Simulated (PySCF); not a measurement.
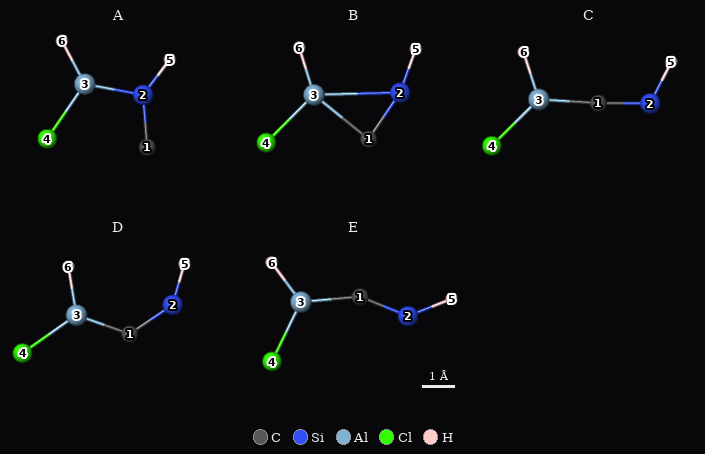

5 geometries from one relaxation of CH2AlClSi, in shuffled order. Style: ball-and-stick. Shown face on.



These are results of PySCF, RKS PBE-D4/def2-SVP, density fitting, not measurements. 

Order the frames from highest to lowest energy.

A, B, D, C, E. They are steps 0, 6, 10, 18, 34, at +107.5 kcal/mol, +30.4 kcal/mol, +21.0 kcal/mol, +4.28 kcal/mol relative to the last. The energy falls by 107.5 kcal/mol in 34 geometry steps. C1 moves most after the best rigid fit: 2.14 Å. By element the largest moves are C 2.14 Å, H 1.74 Å, Si 1.01 Å, Al 0.63 Å, Cl 0.48 Å. Near-neighbour distances that change, for instance: Si2–Al3 1.907 → 3.471 Å, C1–Al3 2.864 → 1.907 Å, Si2–H5 1.420 → 1.500 Å, C1–Si2 1.694 → 1.665 Å. New bonds form, among them: C1–Al3 (2.86 → 1.91 Å). Bonds break, among them: Si2–Al3 (1.91 → 3.47 Å). Among the angles between lasting bonds that change: C1–Si2–H5 138.6° → 136.0°.

The PySCF run behind this (6 atoms in its input) needed 3 min of wall time on 2 threads of Intel Xeon at 2.6 GHz. The host was shared, so the time is rough.
